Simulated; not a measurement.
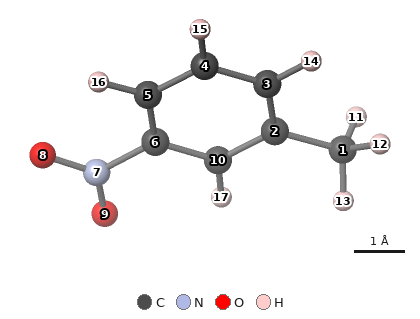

Figure 1. The input geometry (ball-and-stick view, seen at a tilt; atoms are numbered from 1 in the order of the input). Bond lengths as drawn: C–C 1.38 to 1.50 Å, C–H 1.08 to 1.09 Å, C–N 1.44 Å and N–O 1.21 Å.

Geometry relaxation, with input and output: C7H7NO2

System: C7H7NO2, SMILES Cc1cccc([N+](=O)[O-])c1.
Method: RKS PBE-D4/def2-SVP.

The geometry comes from this level: GFN2-xTB. Figures and captions count atoms from 1; the log counts them from 0 in places.

**Output**
```
The last accepted step is kept in [file] (removed where the run ends without a failure and the disk answers)
Engine: dft, x86_64-unknown-linux-gnu
Functional definition: PBE
  parameter kappa = 0.804
  parameter beta = 0.06672455060314922
  exchange = pbe_x(kappa = kappa, mu = beta*pi^2/3)
  correlation = pbe_c(beta = beta)
1970 factors; their error is unknown
mean field evaluation 1: about -12915.1011 eV, gradient 8.0e1 eV
mean field evaluation 2: about -12892.9069 eV, gradient 1.3e2 eV
mean field evaluation 4: about -12929.9055 eV, gradient 1.2e1 eV
mean field evaluation 8: about -12930.2996 eV, gradient 3.4e-1 eV
mean field evaluation 16: about -12930.1802 eV, gradient 2.0e-3 eV
mean field -12930.18021498 eV, -475.1753585096 hartree, gradient 5.4e-5 eV, S^2 0.000000; 0 other end points of the search recorded, 0 dependent functions left out
the calculation of the forces begins
reference -12930.18024847 eV, -475.1753597405 hartree; 36, 36 occupied and 139, 139 virtual orbitals, 1970 factors
relax step   1: F+E_penalty+E_count = -12930.66739041 eV  Δ(F+E_penalty+E_count) = +0.000e0 eV  max|allowed force component| = 1.603e0 eV/Å  Δτ_max = 0.0000 Å  (35 SCF iters, accepted)
these checks for a lower state are left out or cut short: starts, cluster_reference, orbital_swaps, neighbouring_geometries, increment
1970 factors; their error is unknown
mean field -12930.32731454 eV, -475.1807643187 hartree, gradient 2.1e-5 eV, S^2 0.000000; 0 other end points of the search recorded, 0 dependent functions left out
the calculation of the forces begins
reference -12930.32734839 eV, -475.1807655628 hartree; 36, 36 occupied and 139, 139 virtual orbitals, 1970 factors
relax step   2: F+E_penalty+E_count = -12930.80956939 eV  Δ(F+E_penalty+E_count) = -1.422e-1 eV  max|allowed force component| = 4.167e-1 eV/Å  Δτ_max = 0.0398 Å  (36 SCF iters, accepted)
these checks for a lower state are left out or cut short: starts, cluster_reference, orbital_swaps, neighbouring_geometries, increment
1970 factors; their error is unknown
mean field evaluation 32: about -12930.4674 eV, gradient 4.8e-3 eV
mean field -12930.34431342 eV, -475.1813890159 hartree, gradient 2.4e-5 eV, S^2 0.000000; 0 other end points of the search recorded, 0 dependent functions left out
the calculation of the forces begins
reference -12930.34434740 eV, -475.1813902648 hartree; 36, 36 occupied and 139, 139 virtual orbitals, 1970 factors
relax step   3: F+E_penalty+E_count = -12930.82460893 eV  Δ(F+E_penalty+E_count) = -1.504e-2 eV  max|allowed force component| = 1.790e-1 eV/Å  Δτ_max = 0.0157 Å  (36 SCF iters, accepted)
these checks for a lower state are left out or cut short: starts, cluster_reference, orbital_swaps, neighbouring_geometries, increment
1970 factors; their error is unknown
mean field -12930.34505822 eV, -475.1814163869 hartree, gradient 2.4e-5 eV, S^2 0.000000; 0 other end points of the search recorded, 0 dependent functions left out
the calculation of the forces begins
reference -12930.34509220 eV, -475.1814176356 hartree; 36, 36 occupied and 139, 139 virtual orbitals, 1970 factors
relax step   4: F+E_penalty+E_count = -12930.82519214 eV  Δ(F+E_penalty+E_count) = -5.832e-4 eV  max|allowed force component| = 1.005e-1 eV/Å  Δτ_max = 0.0053 Å  (36 SCF iters, accepted)
these checks for a lower state are left out or cut short: starts, cluster_reference, orbital_swaps, neighbouring_geometries, increment
1970 factors; their error is unknown
mean field -12930.34533872 eV, -475.1814266950 hartree, gradient 2.5e-5 eV, S^2 0.000000; 0 other end points of the search recorded, 0 dependent functions left out
the calculation of the forces begins
reference -12930.34537269 eV, -475.1814279436 hartree; 36, 36 occupied and 139, 139 virtual orbitals, 1970 factors
relax step   5: F+E_penalty+E_count = -12930.82542806 eV  Δ(F+E_penalty+E_count) = -2.359e-4 eV  max|allowed force component| = 4.979e-2 eV/Å  Δτ_max = 0.0053 Å  (35 SCF iters, accepted)
these checks for a lower state are left out or cut short: starts, cluster_reference, orbital_swaps, neighbouring_geometries, increment
1970 factors; their error is unknown
mean field -12930.34534392 eV, -475.1814268862 hartree, gradient 2.4e-5 eV, S^2 0.000000; 0 other end points of the search recorded, 0 dependent functions left out
the calculation of the forces begins
reference -12930.34537790 eV, -475.1814281349 hartree; 36, 36 occupied and 139, 139 virtual orbitals, 1970 factors
relax step   6: F+E_penalty+E_count = -12930.82554008 eV  Δ(F+E_penalty+E_count) = -1.120e-4 eV  max|allowed force component| = 7.089e-3 eV/Å  Δτ_max = 0.0041 Å  (36 SCF iters, accepted)
1970 factors; their error is unknown
mean field evaluation 64: about -12930.3453 eV, gradient 2.4e-5 eV
```

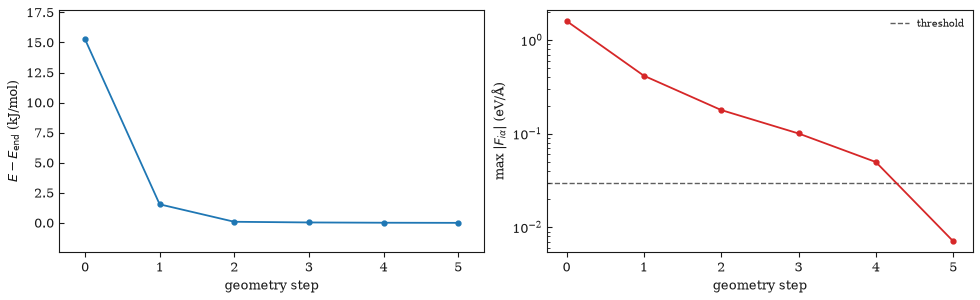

Figure 2. Progress of the relaxation, step by step (the first geometry is step 0 here and step 1 in the log).

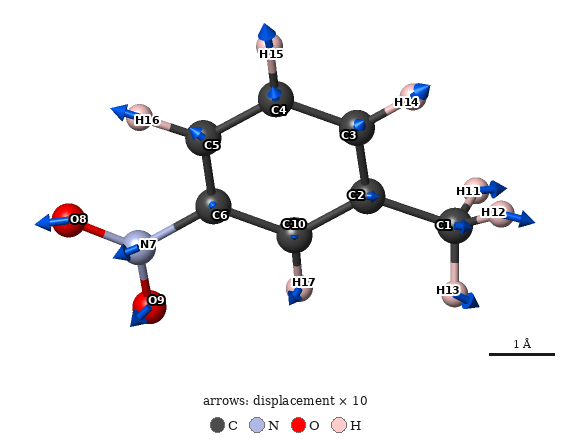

Figure 3. The starting structure with the displacements as blue arrows, magnified 10 times (ball-and-stick view, seen at a tilt). The two geometries are laid on each other by the best rigid fit. The largest move after the best rigid fit is that of H12, 0.055 Å. By element the largest moves are H 0.055 Å, O 0.054 Å, N 0.045 Å, C 0.029 Å. Among the contacts that change: C6–N7 1.441 → 1.486 Å, C1–H11 1.090 → 1.111 Å, C2–C10 1.387 → 1.407 Å, C10–H17 1.080 → 1.099 Å. The energy falls by 15.3 kJ/mol in 5 geometry steps. Largest force component: 1.6 eV/Å at the start, 0.0071 eV/Å at the end. (Atoms are counted from 1 in the order of the input.)

```
mean field -12930.34534392 eV, -475.1814268862 hartree, gradient 2.4e-5 eV, S^2 0.000000; 1 other end points of the search recorded, 0 dependent functions left out
the calculation of the forces begins
reference -12930.34537790 eV, -475.1814281349 hartree; 36, 36 occupied and 139, 139 virtual orbitals, 1970 factors
Total energy: -12930.82557406 eV, -475.1990750182 hartree
Atom 0 at    -3.239803    -0.494846     0.129364 Å, force     0.000640    -0.001488    -0.000258 eV/Å
Atom 1 at    -1.872032     0.138973     0.119729 Å, force     0.001443    -0.005465    -0.002104 eV/Å
Atom 2 at    -1.708617     1.527293     0.317634 Å, force    -0.000734     0.001135     0.000835 eV/Å
Atom 3 at    -0.435894     2.119407     0.340040 Å, force     0.001849    -0.000116    -0.000209 eV/Å
Atom 4 at     0.712150     1.337346     0.162052 Å, force     0.000021    -0.000507    -0.000364 eV/Å
Atom 5 at     0.542763    -0.037964    -0.037365 Å, force     0.005568     0.007089     0.000743 eV/Å
Atom 6 at     1.747483    -0.885750    -0.235099 Å, force    -0.000797    -0.005011    -0.000642 eV/Å
Atom 7 at     2.843498    -0.327079    -0.204032 Å, force    -0.000262    -0.002647    -0.000497 eV/Å
Atom 8 at     1.570627    -2.090244    -0.416161 Å, force    -0.002981     0.002120     0.000433 eV/Å
Atom 9 at    -0.717821    -0.644924    -0.062548 Å, force     0.000855    -0.000340     0.000248 eV/Å
Atom 10 at    -3.523971    -0.804194     1.158233 Å, force    -0.001486     0.003581     0.000313 eV/Å
Atom 11 at    -4.018035     0.207830    -0.227452 Å, force    -0.001190    -0.000126     0.002115 eV/Å
Atom 12 at    -3.273005    -1.402653    -0.503885 Å, force     0.001126     0.001242    -0.001295 eV/Å
Atom 13 at    -2.601407     2.157677     0.454686 Å, force    -0.001011    -0.000322     0.000172 eV/Å
Atom 14 at    -0.338572     3.204524     0.494225 Å, force    -0.001205    -0.000417    -0.000232 eV/Å
Atom 15 at     1.726189     1.757663     0.168661 Å, force    -0.003021     0.002870     0.001108 eV/Å
Atom 16 at    -0.775003    -1.729649    -0.228441 Å, force     0.001186    -0.001599    -0.000367 eV/Å
Dipole moment:    -0.817554     0.443577     0.127310 e Å
```

**Trajectory as extended XYZ (Å, eV, eV/Å), 6 frames, from step=1 to step=6**
```
17
Properties=species:S:1:pos:R:3:forces:R:3 step=1 energy=-12930.66739
C    -3.2122   -0.4864    0.1249    0.4281   0.1882  -0.0027
C    -1.8528    0.1382    0.1220   -0.5178  -0.1781  -0.0295
C    -1.6966    1.5078    0.3193   -0.0789   0.1105   0.0179
C    -0.4414    2.0944    0.3354   -0.0308   0.0904   0.0269
C     0.6898    1.3217    0.1547    0.2713  -0.0423  -0.0188
C     0.5375   -0.0453   -0.0398   -0.5991   0.4332   0.1154
N     1.7071   -0.8665   -0.2281   -0.0009   0.0066  -0.0011
O     2.7901   -0.3211   -0.1977    1.4303   0.8047   0.0502
O     1.5406   -2.0550   -0.4046   -0.3042  -1.6034  -0.2351
C    -0.7176   -0.6388   -0.0573    0.1740  -0.1360  -0.0354
H    -3.4764   -0.7901    1.1381   -0.2613  -0.2298   0.6097
H    -3.9640    0.2187   -0.2214   -0.5332   0.3767  -0.2021
H    -3.2343   -1.3704   -0.5069   -0.1015  -0.5741  -0.3754
H    -2.5737    2.1228    0.4596   -0.6169   0.4345   0.0895
H    -0.3468    3.1585    0.4867    0.0821   0.7575   0.1052
H     1.6799    1.7497    0.1587    0.6536   0.2336  -0.0036
H    -0.7906   -1.7047   -0.2140    0.0051  -0.6722  -0.1111
17
Properties=species:S:1:pos:R:3:forces:R:3 step=2 energy=-12930.80957
C    -3.2318   -0.4935    0.1287    0.1721   0.0782  -0.0120
C    -1.8654    0.1393    0.1186   -0.1674  -0.0560   0.0048
C    -1.7055    1.5222    0.3171   -0.0134   0.0400   0.0034
C    -0.4369    2.1118    0.3387   -0.0308   0.0080  -0.0031
C     0.7053    1.3314    0.1596    0.1326   0.0006   0.0003
C     0.5467   -0.0437   -0.0387   -0.4167   0.2859   0.0683
N     1.7327   -0.8783   -0.2310    0.2537  -0.1837  -0.0508
O     2.8285   -0.3262   -0.1996    0.3021   0.2084   0.0190
O     1.5606   -2.0803   -0.4121   -0.0999  -0.3529  -0.0484
C    -0.7165   -0.6422   -0.0620    0.0682  -0.0773  -0.0223
H    -3.5059   -0.8035    1.1532   -0.0775  -0.0666   0.1749
H    -4.0030    0.2112   -0.2205   -0.1553   0.1034  -0.0566
H    -3.2629   -1.3922   -0.5070   -0.0309  -0.1634  -0.1048
H    -2.5945    2.1482    0.4537   -0.1584   0.1138   0.0260
H    -0.3391    3.1911    0.4917    0.0231   0.1960   0.0277
H     1.7106    1.7593    0.1660    0.1762   0.0448  -0.0004
H    -0.7842   -1.7213   -0.2268    0.0223  -0.1792  -0.0261
17
Properties=species:S:1:pos:R:3:forces:R:3 step=3 energy=-12930.82461
C    -3.2387   -0.4958    0.1297    0.0163   0.0096   0.0030
C    -1.8710    0.1395    0.1194   -0.0186   0.0105  -0.0096
C    -1.7090    1.5282    0.3159    0.0117  -0.0035   0.0031
C    -0.4358    2.1196    0.3379   -0.0209  -0.0148   0.0108
C     0.7115    1.3367    0.1624    0.0475  -0.0042  -0.0130
C     0.5465   -0.0400   -0.0385   -0.1772   0.1240   0.0243
N     1.7443   -0.8845   -0.2353    0.1790  -0.1353  -0.0022
O     2.8434   -0.3296   -0.2014   -0.0461   0.0163  -0.0047
O     1.5684   -2.0903   -0.4164   -0.0269   0.0396  -0.0020
C    -0.7170   -0.6436   -0.0636    0.0247  -0.0347   0.0023
H    -3.5196   -0.8084    1.1583   -0.0042  -0.0017   0.0022
H    -4.0183    0.2078   -0.2222   -0.0011   0.0004  -0.0001
H    -3.2727   -1.4010   -0.5070    0.0007  -0.0007  -0.0003
H    -2.6021    2.1580    0.4537    0.0000   0.0012  -0.0031
H    -0.3370    3.2044    0.4923   -0.0023   0.0029  -0.0010
H     1.7239    1.7610    0.1719    0.0033  -0.0104  -0.0042
H    -0.7783   -1.7285   -0.2275    0.0139   0.0008  -0.0055
17
Properties=species:S:1:pos:R:3:forces:R:3 step=4 energy=-12930.82519
C    -3.2394   -0.4954    0.1296   -0.0026   0.0008  -0.0043
C    -1.8718    0.1393    0.1188   -0.0002   0.0072   0.0116
C    -1.7092    1.5279    0.3171    0.0069  -0.0033  -0.0038
C    -0.4360    2.1197    0.3404   -0.0100  -0.0018  -0.0154
C     0.7119    1.3377    0.1619    0.0226  -0.0071   0.0102
C     0.5446   -0.0385   -0.0366   -0.0567   0.0374   0.0315
N     1.7469   -0.8867   -0.2312    0.0725  -0.0427  -0.1005
O     2.8446   -0.3297   -0.2042   -0.0427  -0.0031   0.0323
O     1.5695   -2.0910   -0.4182   -0.0132   0.0364   0.0376
C    -0.7173   -0.6443   -0.0619    0.0104  -0.0150  -0.0102
H    -3.5214   -0.8077    1.1584    0.0030   0.0030  -0.0066
H    -4.0191    0.2081   -0.2231    0.0045  -0.0038   0.0018
H    -3.2735   -1.4013   -0.5067    0.0002   0.0051   0.0037
H    -2.6025    2.1584    0.4522    0.0062  -0.0044   0.0034
H    -0.3380    3.2051    0.4931   -0.0032  -0.0064   0.0017
H     1.7251    1.7606    0.1690   -0.0044  -0.0073   0.0004
H    -0.7759   -1.7290   -0.2291    0.0068   0.0052   0.0065
17
Properties=species:S:1:pos:R:3:forces:R:3 step=5 energy=-12930.82543
C    -3.2397   -0.4950    0.1295   -0.0100  -0.0042  -0.0021
C    -1.8722    0.1390    0.1193    0.0076   0.0031   0.0130
C    -1.7091    1.5275    0.3178    0.0017  -0.0021  -0.0037
C    -0.4363    2.1198    0.3405    0.0006   0.0043  -0.0078
C     0.7122    1.3383    0.1616    0.0009  -0.0036   0.0040
C     0.5429   -0.0371   -0.0370    0.0287  -0.0174  -0.0194
N     1.7480   -0.8869   -0.2364   -0.0035  -0.0036   0.0498
O     2.8451   -0.3301   -0.2017   -0.0244   0.0004  -0.0167
O     1.5700   -2.0917   -0.4153   -0.0061   0.0259  -0.0130
C    -0.7175   -0.6446   -0.0618   -0.0009   0.0002  -0.0118
H    -3.5226   -0.8071    1.1581    0.0033   0.0028  -0.0060
H    -4.0190    0.2086   -0.2237    0.0043  -0.0030   0.0013
H    -3.2738   -1.4009   -0.5067    0.0000   0.0043   0.0032
H    -2.6023    2.1579    0.4536    0.0045  -0.0034   0.0020
H    -0.3391    3.2052    0.4937   -0.0027  -0.0058   0.0014
H     1.7258    1.7599    0.1673   -0.0045  -0.0021   0.0013
H    -0.7740   -1.7294   -0.2291    0.0005   0.0041   0.0046
17
Properties=species:S:1:pos:R:3:forces:R:3 step=6 energy=-12930.82554
C    -3.2398   -0.4948    0.1294    0.0006  -0.0015  -0.0003
C    -1.8720    0.1390    0.1197    0.0014  -0.0055  -0.0021
C    -1.7086    1.5273    0.3176   -0.0007   0.0011   0.0008
C    -0.4359    2.1194    0.3400    0.0018  -0.0001  -0.0002
C     0.7121    1.3373    0.1621    0.0000  -0.0005  -0.0004
C     0.5428   -0.0380   -0.0374    0.0056   0.0071   0.0007
N     1.7475   -0.8858   -0.2351   -0.0008  -0.0050  -0.0006
O     2.8435   -0.3271   -0.2040   -0.0003  -0.0026  -0.0005
O     1.5706   -2.0902   -0.4162   -0.0030   0.0021   0.0004
C    -0.7178   -0.6449   -0.0625    0.0009  -0.0003   0.0002
H    -3.5240   -0.8042    1.1582   -0.0015   0.0036   0.0003
H    -4.0180    0.2078   -0.2275   -0.0012  -0.0001   0.0021
H    -3.2730   -1.4027   -0.5039    0.0011   0.0012  -0.0013
H    -2.6014    2.1577    0.4547   -0.0010  -0.0003   0.0002
H    -0.3386    3.2045    0.4942   -0.0012  -0.0004  -0.0002
H     1.7262    1.7577    0.1687   -0.0030   0.0029   0.0011
H    -0.7750   -1.7296   -0.2284    0.0012  -0.0016  -0.0004
```

The run was set up as follows.

**The input**
```yaml
crystal:
  periodic: [false, false, false]
  atoms:
    - { symbol: C, position_ang: [-3.21224, -0.48637, 0.12492] }
    - { symbol: C, position_ang: [-1.85277, 0.13821, 0.12195] }
    - { symbol: C, position_ang: [-1.69663, 1.50778, 0.31932] }
    - { symbol: C, position_ang: [-0.44135, 2.0944, 0.33539] }
    - { symbol: C, position_ang: [0.68981, 1.32172, 0.15469] }
    - { symbol: C, position_ang: [0.53746, -0.04532, -0.03976] }
    - { symbol: "N", position_ang: [1.70711, -0.86645, -0.22811] }
    - { symbol: O, position_ang: [2.79009, -0.32113, -0.19772] }
    - { symbol: O, position_ang: [1.54055, -2.05497, -0.40464] }
    - { symbol: C, position_ang: [-0.71764, -0.63881, -0.05726] }
    - { symbol: H, position_ang: [-3.47639, -0.79011, 1.13814] }
    - { symbol: H, position_ang: [-3.96395, 0.21866, -0.22143] }
    - { symbol: H, position_ang: [-3.2343, -1.37045, -0.50686] }
    - { symbol: H, position_ang: [-2.57372, 2.12278, 0.45962] }
    - { symbol: H, position_ang: [-0.34679, 3.15849, 0.48669] }
    - { symbol: H, position_ang: [1.67987, 1.74971, 0.15872] }
    - { symbol: H, position_ang: [-0.79056, -1.70473, -0.21402] }
basis:
  gaussian: { orbitals: def2-SVP }
hamiltonian:
  xc: pbe
  dispersion: d4
relax:
  f_tol: 0.03
  max_steps: 200
```

Run as:
```bash
dft run input.yaml --threads 8 --pin off --max-ram 22528MiB --backend cpu --events-out ev --progress --plain --runs-dir out
```

**Key numbers**

- outcome: converged
- total energy: −12930.8256 eV
- mean-field energy: −12930.3454 eV
- SCF solution under orbital rotations: stable
- largest force (length of the vector) at the end: 0.009 eV/Å
- hardware: 8 threads of Intel Xeon (Sapphire Rapids), 32 GiB of memory available, shared host
- wall time: 8.4 s (CPU time 54 s)
- peak memory: 0.29 GiB
